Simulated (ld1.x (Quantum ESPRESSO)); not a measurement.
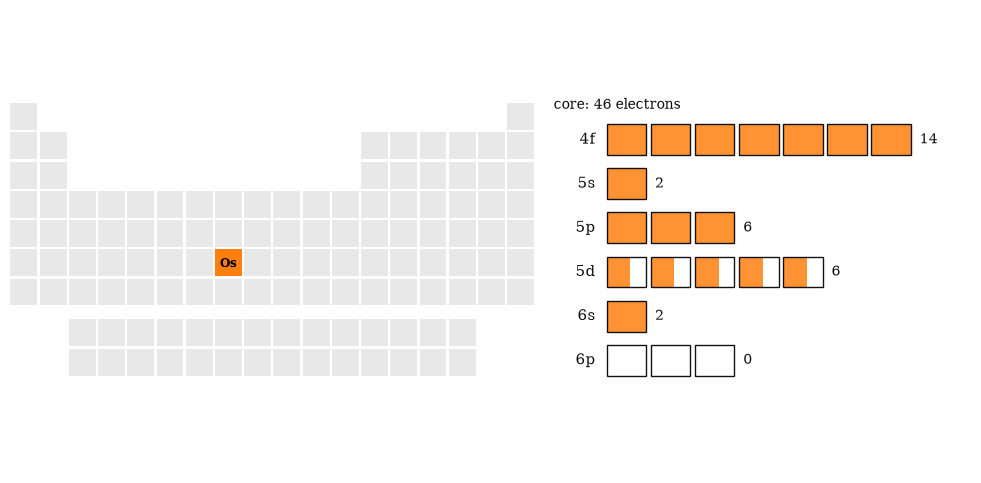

Left, the place of osmium in the periodic table; right, the valence shells of the reference configuration: a box for each of the 2l + 1 orbitals, shaded by the share of the shell that is filled, with the electron count at the right.

## Os: pseudopotential generation (part 1 of 2)

System: osmium (Os, Z = 76), core [Kr] 4d10, reference valence 4f14 5s2 5p6 5d6 6s2 6p0, valence charge 30.
Method: TM potential, BP86, scalar-relativistic, made with ld1.x (Quantum ESPRESSO) 7.5.

Key numbers:

- outcome: generated; 4f isn't converged at 400 Ry in the Bessel test; the pseudo-atom misses its reference levels by up to 0.33 eV (6s, which has no pseudo-wave of its own); ld1.x warns of wrong node counts
- reference test: the pseudo-atom misses its own reference levels by up to 0.33 eV
- largest excitation error: -1309 meV (all-electron minus pseudo) for 4f14 5s2 5p6 5d5 6s0 6p0, out of 7 test configurations
- range over which the phases arctan(r u′/u) at the test radius agree within 0.05 rad (a looser test near the poles than one of phase shifts): s: up to about 0.6 Ry; p: up to about 4.9 Ry; d: over the whole range computed; f: up to about 2.3 Ry
- hardware: 1 CPU thread, shared host
- wall time: 8.8 s

Remarks:

An excitation error of 1309 meV in its own tests makes this a poorly transferable potential. In the spherical-Bessel test 4f stands at −3.786 Ry at the top cutoff of 400 Ry, still falling, against −3.832 Ry all-electron. So the potential is too hard for plane waves up to 400 Ry. No cutoff can be given, and the search for ghost states has no verdict. ld1.x warns that it found 1 node in place of 0 for 4f. It picks states by counting nodes, so it can end on another state than the one meant. In the reference test the levels of these shells still match within 0.00003 Ry. Warnings of the program, in the generation or the tests: convergence not achieved.

Input:
```
 &input
   title='Os', zed=76., rel=1, dft='BP', iswitch=3,
   config='[Xe] 4f14 5d6 6s2 6p0',
   nld=4, rlderiv=1.60, eminld=-9.0, emaxld=5.0, deld=0.04
 /
 &inputp
   pseudotype=2, tm=.true., lloc=0,
   nlcc=.false.,
   file_pseudopw='Os.UPF', file_wfcaegen='ae.wfc', file_wfcncgen='nc.wfc', file_beta='beta', file_chi='chi'
 /
4
5P  2  1   6.00   0.00  1.10  1.10  0.0
5D  3  2   6.00   0.00  1.45  1.45  0.0
4F  4  3  14.00   0.00  0.85  0.85  0.0
5S  1  0   2.00   0.00  1.25  1.25  0.0
 &test
   configts(1)='4f14 5s2 5p6 5d6 6s2 6p0'
 /
```

Input of the test run:
```
 &input
   title='Os', zed=76., rel=1, dft='BP', iswitch=2,
   config='[Xe] 4f14 5d6 6s2 6p0'
 /
 &test
   file_pseudo='Os.UPF', nconf=8,
   configts(1)='4f14 5s2 5p6 5d6 6s2 6p0',
   configts(2)='4f14 5s2 5p6 5d6 6s1 6p0',
   configts(3)='4f14 5s2 5p6 5d6 6s0 6p0',
   configts(4)='4f14 5s2 5p6 5d5 6s0 6p0',
   configts(5)='4f14 5s2 5p6 5d6 6s0 6p2',
   configts(6)='4f14 5s2 5p6 5d6 6s0 6p1',
   configts(7)='4f14 5s2 5p6 5d6 6s1.5 6p0',
   configts(8)='4f14 5s2 5p6 5d6.5 6s1.5 6p0'
 /
```

Launched with:
```bash
ld1.x < Os.in > Os.out
```

Output:
```
     Program LD1 v.7.5
     --------------------------- All-electron run ----------------------------

     Os
     scalar relativistic calculation

     atomic number is 76.00
     dft =BP   lsd =0 sic =0 latt =0  beta=0.20 tr2=1.0E-14
     Exchange-correlation= BP
                           (   1   1   1   1   0   0   0)
     mesh =1275 r(mesh) =  98.91557 a.u. xmin = -7.00 dx = 0.01250
     1 Ry =  13.60569312 eV, c = 137.03599908

     n l     nl                  e(Ry)          e(Ha)          e(eV)
     1 0     1S 1( 2.00)     -5430.8268     -2715.4134    -73890.1634
     2 0     2S 1( 2.00)      -945.8075      -472.9038    -12868.3673
     2 1     2P 1( 6.00)      -823.4806      -411.7403    -11204.0242
     3 0     3S 1( 2.00)      -220.1166      -110.0583     -2994.8395
     3 1     3P 1( 6.00)      -184.2034       -92.1017     -2506.2148
     4 0     4S 1( 2.00)       -46.4576       -23.2288      -632.0872
     4 1     4P 1( 6.00)       -34.6804       -17.3402      -471.8513
     3 2     3D 1(10.00)      -144.1020       -72.0510     -1960.6074
     5 0     5S 1( 2.00)        -6.7416        -3.3708       -91.7243
     5 1     5P 1( 6.00)        -3.7470        -1.8735       -50.9799
     4 2     4D 1(10.00)       -20.0653       -10.0326      -273.0019
     4 3     4F 1(14.00)        -3.8321        -1.9161       -52.1385
     5 2     5D 1( 6.00)        -0.4695        -0.2348        -6.3882
     6 0     6S 1( 2.00)        -0.4640        -0.2320        -6.3127
     6 1     6P 1( 0.00)        -0.0988        -0.0494        -1.3439

     final scf error:  1.6E-15 reached in  31 iterations

     Etot =  -34511.880102 Ry,  -17255.940051 Ha, -469558.049766 eV

     Ekin =   38261.500672 Ry,   19130.750336 Ha,  520574.236567 eV
     Encl =  -85537.822821 Ry,  -42768.911411 Ha,-1163801.367715 eV
     Eh   =   13444.920159 Ry,    6722.460080 Ha,  182927.457749 eV
     Exc  =    -680.478112 Ry,    -340.239056 Ha,   -9258.376367 eV

     normalization and overlap integrals

     s(1S/1S) =  1.000000  <r> =   0.0177  <r2> =    0.0004  r(max) =   0.0110
     s(2S/2S) =  1.000000  <r> =   0.0749  <r2> =    0.0066  r(max) =   0.0636
     s(2P/2P) =  1.000000  <r> =   0.0673  <r2> =    0.0055  r(max) =   0.0520
     s(3S/3S) =  1.000000  <r> =   0.1939  <r2> =    0.0430  r(max) =   0.1794
     s(3P/3P) =  1.000000  <r> =   0.1945  <r2> =    0.0439  r(max) =   0.1772
     s(4S/4S) =  1.000000  <r> =   0.4318  <r2> =    0.2104  r(max) =   0.4042
     s(4P/4P) =  1.000000  <r> =   0.4594  <r2> =    0.2400  r(max) =   0.4250
     s(3D/3D) =  1.000000  <r> =   0.1762  <r2> =    0.0364  r(max) =   0.1450
     s(5S/5S) =  1.000000  <r> =   1.0055  <r2> =    1.1353  r(max) =   0.9110
     s(5P/5P) =  1.000000  <r> =   1.1693  <r2> =    1.5493  r(max) =   1.0323
     s(4D/4D) =  1.000000  <r> =   0.4890  <r2> =    0.2768  r(max) =   0.4357
     s(4F/4F) =  1.000000  <r> =   0.5565  <r2> =    0.3821  r(max) =   0.4042
     s(5D/5D) =  1.000000  <r> =   1.8181  <r2> =    4.0031  r(max) =   1.3590
     s(6S/6S) =  1.000000  <r> =   2.9677  <r2> =   10.0716  r(max) =   2.4763
     s(6P/6P) =  1.000000  <r> =   4.5739  <r2> =   24.8923  r(max) =   3.5140

     ------------------------ End of All-electron run ------------------------

     --------------------- Generating NC pseudopotential ---------------------

      Generating local pot.: lloc=0, matching radius rcloc =   1.2500

      Wfc   5P  rcut= 1.099  Using Troullier-Martins method

      Wfc   5D  rcut= 1.447  Using Troullier-Martins method

      Wfc   4F  rcut= 0.856  Using Troullier-Martins method

     ------------------- End of pseudopotential generation -------------------

     --------------------------- All-electron run ----------------------------

     Os
     scalar relativistic calculation

     atomic number is 76.00
     dft =BP   lsd =0 sic =0 latt =0  beta=0.20 tr2=1.0E-14
     Exchange-correlation= BP
                           (   1   1   1   1   0   0   0)
     mesh =1275 r(mesh) =  98.91557 a.u. xmin = -7.00 dx = 0.01250
     1 Ry =  13.60569312 eV, c = 137.03599908

     n l     nl                  e(Ry)          e(Ha)          e(eV)
     1 0     1S 1( 2.00)     -5430.8268     -2715.4134    -73890.1634
     2 0     2S 1( 2.00)      -945.8075      -472.9038    -12868.3673
     2 1     2P 1( 6.00)      -823.4806      -411.7403    -11204.0242
     3 0     3S 1( 2.00)      -220.1166      -110.0583     -2994.8395
     3 1     3P 1( 6.00)      -184.2034       -92.1017     -2506.2148
     4 0     4S 1( 2.00)       -46.4576       -23.2288      -632.0872
     4 1     4P 1( 6.00)       -34.6804       -17.3402      -471.8513
     3 2     3D 1(10.00)      -144.1020       -72.0510     -1960.6074
     5 0     5S 1( 2.00)        -6.7416        -3.3708       -91.7243
     5 1     5P 1( 6.00)        -3.7470        -1.8735       -50.9799
     4 2     4D 1(10.00)       -20.0653       -10.0326      -273.0019
     4 3     4F 1(14.00)        -3.8321        -1.9161       -52.1385
     5 2     5D 1( 6.00)        -0.4695        -0.2348        -6.3882
     6 0     6S 1( 2.00)        -0.4640        -0.2320        -6.3127
     6 1     6P 1( 0.00)        -0.0988        -0.0494        -1.3439

     final scf error:  1.6E-15 reached in  31 iterations

     Etot =  -34511.880102 Ry,  -17255.940051 Ha, -469558.049766 eV

     Ekin =   38261.500672 Ry,   19130.750336 Ha,  520574.236567 eV
     Encl =  -85537.822821 Ry,  -42768.911411 Ha,-1163801.367715 eV
     Eh   =   13444.920159 Ry,    6722.460080 Ha,  182927.457749 eV
     Exc  =    -680.478112 Ry,    -340.239056 Ha,   -9258.376367 eV

     normalization and overlap integrals

     s(1S/1S) =  1.000000  <r> =   0.0177  <r2> =    0.0004  r(max) =   0.0110
     s(2S/2S) =  1.000000  <r> =   0.0749  <r2> =    0.0066  r(max) =   0.0636
     s(2P/2P) =  1.000000  <r> =   0.0673  <r2> =    0.0055  r(max) =   0.0520
     s(3S/3S) =  1.000000  <r> =   0.1939  <r2> =    0.0430  r(max) =   0.1794
     s(3P/3P) =  1.000000  <r> =   0.1945  <r2> =    0.0439  r(max) =   0.1772
     s(4S/4S) =  1.000000  <r> =   0.4318  <r2> =    0.2104  r(max) =   0.4042
     s(4P/4P) =  1.000000  <r> =   0.4594  <r2> =    0.2400  r(max) =   0.4250
     s(3D/3D) =  1.000000  <r> =   0.1762  <r2> =    0.0364  r(max) =   0.1450
     s(5S/5S) =  1.000000  <r> =   1.0055  <r2> =    1.1353  r(max) =   0.9110
     s(5P/5P) =  1.000000  <r> =   1.1693  <r2> =    1.5493  r(max) =   1.0323
     s(4D/4D) =  1.000000  <r> =   0.4890  <r2> =    0.2768  r(max) =   0.4357
     s(4F/4F) =  1.000000  <r> =   0.5565  <r2> =    0.3821  r(max) =   0.4042
     s(5D/5D) =  1.000000  <r> =   1.8181  <r2> =    4.0031  r(max) =   1.3590
     s(6S/6S) =  1.000000  <r> =   2.9677  <r2> =   10.0716  r(max) =   2.4763
     s(6P/6P) =  1.000000  <r> =   4.5739  <r2> =   24.8923  r(max) =   3.5140

     ------------------------ End of All-electron run ------------------------

     Computing logarithmic derivative in   1.60888

       Warning: n=4, l=3 expected 0 nodes, found 1
       Setting wfc to zero for this iteration
       (This warning will only be printed once per wavefunction)

     Message from routine run_pseudo:
     Warning: convergence not achieved
     Computing logarithmic derivative in   1.60888
     Computing the partial wave expansion
       no projector for channel:   0
     R is outside the sphere for l=    1 j= 0.00
     R is outside the sphere for l=    2 j= 0.00
     R is outside the sphere for l=    3 j= 0.00

     ---------------------- Testing the pseudopotential ----------------------

     Os
     scalar relativistic calculation

     atomic number is 76.00   valence charge is 30.00
     dft =BP   lsd =0 sic =0 latt =0  beta=0.20 tr2=1.0E-14
     mesh =1275 r(mesh) =  98.91557 xmin = -7.00 dx = 0.01250

     n l     nl             e AE (Ry)        e PS (Ry)    De AE-PS (Ry)
     4 3     4F   1(14.00)       -3.83211       -3.83214        0.00003
     1 0     5S   1( 2.00)       -6.74161       -6.74165        0.00004
     2 1     5P   1( 6.00)       -3.74695       -3.74702        0.00007
     3 2     5D   1( 6.00)       -0.46952       -0.46951       -0.00001
     2 0     6S   1( 2.00)       -0.46397       -0.48789        0.02392  !
     3 1     6P   1( 0.00)       -0.09878       -0.10010        0.00132

     eps = 1.8E-10  iter =201

     Etot =  -34511.880102 Ry,  -17255.940051 Ha, -469558.049766 eV
     Etotps =  -877.847154 Ry,    -438.923577 Ha,  -11943.718991 eV

     Ekin =     985.467434 Ry,     492.733717 Ha,   13407.967496 eV
     Encl =   -1680.739495 Ry,    -840.369747 Ha,  -22867.625783 eV
     Ehrt =     804.095306 Ry,     402.047653 Ha,   10940.273979 eV
     Ecxc =     -64.770553 Ry,     -32.385277 Ha,    -881.248270 eV
     Epseu=    -921.899847 Ry,    -460.949924 Ha,  -12543.086413 eV

     ---------------------- End of pseudopotential test ----------------------
```

Output of the test run (extracts):
```
     ---------------------- Testing the pseudopotential ----------------------

     Os
     scalar relativistic calculation

     atomic number is 76.00   valence charge is 30.00
     dft =BP   lsd =0 sic =0 latt =0  beta=0.20 tr2=1.0E-14
     mesh =1275 r(mesh) =  98.91557 xmin = -7.00 dx = 0.01250

     n l     nl             e AE (Ry)        e PS (Ry)    De AE-PS (Ry)
     4 3     4F   1(14.00)       -3.83211       -3.83214        0.00003
     1 0     5S   1( 2.00)       -6.74161       -6.74165        0.00004
     2 1     5P   1( 6.00)       -3.74695       -3.74702        0.00007
     3 2     5D   1( 6.00)       -0.46952       -0.46951       -0.00001
     2 0     6S   1( 2.00)       -0.46397       -0.48789        0.02392  !
     3 1     6P   1( 0.00)       -0.09878       -0.10010        0.00132

     eps = 1.7E-10  iter =201

     Etot =  -34511.880102 Ry,  -17255.940051 Ha, -469558.049766 eV
     Etotps =  -877.847154 Ry,    -438.923577 Ha,  -11943.718991 eV

     Ekin =     985.467434 Ry,     492.733717 Ha,   13407.967496 eV
     Encl =   -1680.739495 Ry,    -840.369747 Ha,  -22867.625783 eV
     Ehrt =     804.095306 Ry,     402.047653 Ha,   10940.273979 eV
     Ecxc =     -64.770553 Ry,     -32.385277 Ha,    -881.248270 eV
     Epseu=    -921.899847 Ry,    -460.949924 Ha,  -12543.086412 eV

     ---------------------- End of pseudopotential test ----------------------

     ---------------------- Testing the pseudopotential ----------------------

     Os
     scalar relativistic calculation

     atomic number is 76.00   valence charge is 30.00
     dft =BP   lsd =0 sic =0 latt =0  beta=0.20 tr2=1.0E-14
     mesh =1275 r(mesh) =  98.91557 xmin = -7.00 dx = 0.01250

     n l     nl             e AE (Ry)        e PS (Ry)    De AE-PS (Ry)
     4 3     4F   1(14.00)       -4.42381       -4.44475        0.02094  !
     1 0     5S   1( 2.00)       -7.33435       -7.34826        0.01391  !
     2 1     5P   1( 6.00)       -4.34157       -4.35418        0.01260  !
     3 2     5D   1( 6.00)       -1.05020       -1.06010        0.00989  !
     2 0     6S   1( 1.00)       -0.98027       -1.01564        0.03537  !
     3 1     6P   1( 0.00)       -0.52811       -0.53456        0.00645  !

     eps = 3.3E-10  iter =201

     Etot =  -34511.162744 Ry,  -17255.581372 Ha, -469548.289610 eV
     Etotps =  -877.100028 Ry,    -438.550014 Ha,  -11933.553823 eV
     dEtot_ae =       0.717358 Ry
     dEtot_ps =       0.747126 Ry,   Delta E=      -0.029768 Ry

     Ekin =     985.857083 Ry,     492.928541 Ha,   13413.268932 eV
     Encl =   -1662.682983 Ry,    -831.341491 Ha,  -22621.954422 eV
     Ehrt =     786.196551 Ry,     393.098275 Ha,   10696.749003 eV
     Ecxc =     -64.327384 Ry,     -32.163692 Ha,    -875.218644 eV
     Epseu=    -922.143295 Ry,    -461.071648 Ha,  -12546.398691 eV

     ---------------------- End of pseudopotential test ----------------------

     ---------------------- Testing the pseudopotential ----------------------

     Os
     scalar relativistic calculation

     atomic number is 76.00   valence charge is 30.00
     dft =BP   lsd =0 sic =0 latt =0  beta=0.20 tr2=1.0E-14
     mesh =1275 r(mesh) =  98.91557 xmin = -7.00 dx = 0.01250

     n l     nl             e AE (Ry)        e PS (Ry)    De AE-PS (Ry)
     4 3     4F   1(14.00)       -5.09158       -5.13981        0.04824  !
     1 0     5S   1( 2.00)       -8.00177       -8.03310        0.03132  !
     2 1     5P   1( 6.00)       -5.00962       -5.03756        0.02795  !
     3 2     5D   1( 6.00)       -1.69475       -1.71643        0.02168  !
     2 0     6S   1( 0.00)       -1.53782       -1.58751        0.04969  !
     3 1     6P   1( 0.00)       -1.00630       -1.02037        0.01407  !

     eps = 1.7E-11  iter =201

     Etot =  -34509.906389 Ry,  -17254.953195 Ha, -469531.196037 eV
     Etotps =  -875.801090 Ry,    -437.900545 Ha,  -11915.880867 eV
     dEtot_ae =       1.973713 Ry
     dEtot_ps =       2.046064 Ry,   Delta E=      -0.072352 Ry

     Ekin =     986.262008 Ry,     493.131004 Ha,   13418.778221 eV
     Encl =   -1642.267572 Ry,    -821.133786 Ha,  -22344.188609 eV
     Ehrt =     766.623539 Ry,     383.311770 Ha,   10430.444618 eV
     Ecxc =     -63.843056 Ry,     -31.921528 Ha,    -868.629033 eV
     Epseu=    -922.576009 Ry,    -461.288005 Ha,  -12552.286065 eV

     ---------------------- End of pseudopotential test ----------------------

     ---------------------- Testing the pseudopotential ----------------------

     Os
     scalar relativistic calculation

     atomic number is 76.00   valence charge is 30.00
     dft =BP   lsd =0 sic =0 latt =0  beta=0.20 tr2=1.0E-14
     mesh =1275 r(mesh) =  98.91557 xmin = -7.00 dx = 0.01250

     n l     nl             e AE (Ry)        e PS (Ry)    De AE-PS (Ry)
     4 3     4F   1(14.00)       -6.09932       -6.14522        0.04590  !
     1 0     5S   1( 2.00)       -8.99420       -9.02826        0.03406  !
     2 1     5P   1( 6.00)       -5.98257       -6.01374        0.03117  !
     3 2     5D   1( 5.00)       -2.58025       -2.60545        0.02520  !
     2 0     6S   1( 0.00)       -2.24090       -2.30484        0.06394  !
     3 1     6P   1( 0.00)       -1.61085       -1.62976        0.01890  !

     eps = 1.1E-10  iter =201

     Etot =  -34507.776762 Ry,  -17253.888381 Ha, -469502.220976 eV
     Etotps =  -873.647590 Ry,    -436.823795 Ha,  -11886.581012 eV
     dEtot_ae =       4.103340 Ry
     dEtot_ps =       4.199564 Ry,   Delta E=      -0.096224 Ry

     Ekin =     984.646465 Ry,     492.323232 Ha,   13396.797632 eV
     Encl =   -1611.758603 Ry,    -805.879301 Ha,  -21929.092939 eV
     Ehrt =     739.534100 Ry,     369.767050 Ha,   10061.874024 eV
     Ecxc =     -62.935657 Ry,     -31.467828 Ha,    -856.283230 eV
     Epseu=    -923.133896 Ry,    -461.566948 Ha,  -12559.876500 eV

     ---------------------- End of pseudopotential test ----------------------

     ---------------------- Testing the pseudopotential ----------------------

     Os
     scalar relativistic calculation

     atomic number is 76.00   valence charge is 30.00
     dft =BP   lsd =0 sic =0 latt =0  beta=0.20 tr2=1.0E-14
     mesh =1275 r(mesh) =  98.91557 xmin = -7.00 dx = 0.01250

     n l     nl             e AE (Ry)        e PS (Ry)    De AE-PS (Ry)
     4 3     4F   1(14.00)       -4.07890       -4.11392        0.03502  !
     1 0     5S   1( 2.00)       -6.98960       -7.01034        0.02074  !
     2 1     5P   1( 6.00)       -3.99565       -4.01362        0.01797  !
     3 2     5D   1( 6.00)       -0.69577       -0.70853        0.01275  !
     2 0     6S   1( 0.00)       -0.62646       -0.66168        0.03522  !
     3 1     6P   1( 2.00)       -0.21682       -0.22333        0.00651  !

     eps = 4.0E-12  iter =201

     Etot =  -34511.106579 Ry,  -17255.553289 Ha, -469547.525446 eV
     Etotps =  -877.022366 Ry,    -438.511183 Ha,  -11932.497168 eV
     dEtot_ae =       0.773523 Ry
     dEtot_ps =       0.824789 Ry,   Delta E=      -0.051265 Ry

     Ekin =     986.626678 Ry,     493.313339 Ha,   13423.739813 eV
     Encl =   -1672.918553 Ry,    -836.459277 Ha,  -22761.216458 eV
     Ehrt =     796.185422 Ry,     398.092711 Ha,   10832.654514 eV
     Ecxc =     -64.462564 Ry,     -32.231282 Ha,    -877.057866 eV
     Epseu=    -922.453348 Ry,    -461.226674 Ha,  -12550.617171 eV

     ---------------------- End of pseudopotential test ----------------------

     ---------------------- Testing the pseudopotential ----------------------

     Os
     scalar relativistic calculation

     atomic number is 76.00   valence charge is 30.00
     dft =BP   lsd =0 sic =0 latt =0  beta=0.20 tr2=1.0E-14
     mesh =1275 r(mesh) =  98.91557 xmin = -7.00 dx = 0.01250

     n l     nl             e AE (Ry)        e PS (Ry)    De AE-PS (Ry)
     4 3     4F   1(14.00)       -4.54159       -4.58269        0.04110  !
     1 0     5S   1( 2.00)       -7.45233       -7.47825        0.02592  !
     2 1     5P   1( 6.00)       -4.45921       -4.48217        0.02296  !
     3 2     5D   1( 6.00)       -1.15506       -1.17243        0.01736  !
     2 0     6S   1( 0.00)       -1.05588       -1.09755        0.04167  !
     3 1     6P   1( 1.00)       -0.59425       -0.60457        0.01032  !

     eps = 5.1E-11  iter =201

     Etot =  -34510.706582 Ry,  -17255.353291 Ha, -469542.083218 eV
     Etotps =  -876.613741 Ry,    -438.306871 Ha,  -11926.937550 eV
     dEtot_ae =       1.173520 Ry
     dEtot_ps =       1.233413 Ry,   Delta E=      -0.059893 Ry

     Ekin =     986.494408 Ry,     493.247204 Ha,   13421.940188 eV
     Encl =   -1658.897067 Ry,    -829.448533 Ha,  -22570.444410 eV
     Ehrt =     782.435969 Ry,     391.217984 Ha,   10645.583676 eV
     Ecxc =     -64.162494 Ry,     -32.081247 Ha,    -872.975202 eV
     Epseu=    -922.484558 Ry,    -461.242279 Ha,  -12551.041803 eV

     ---------------------- End of pseudopotential test ----------------------
```

(Continued in part 2.)
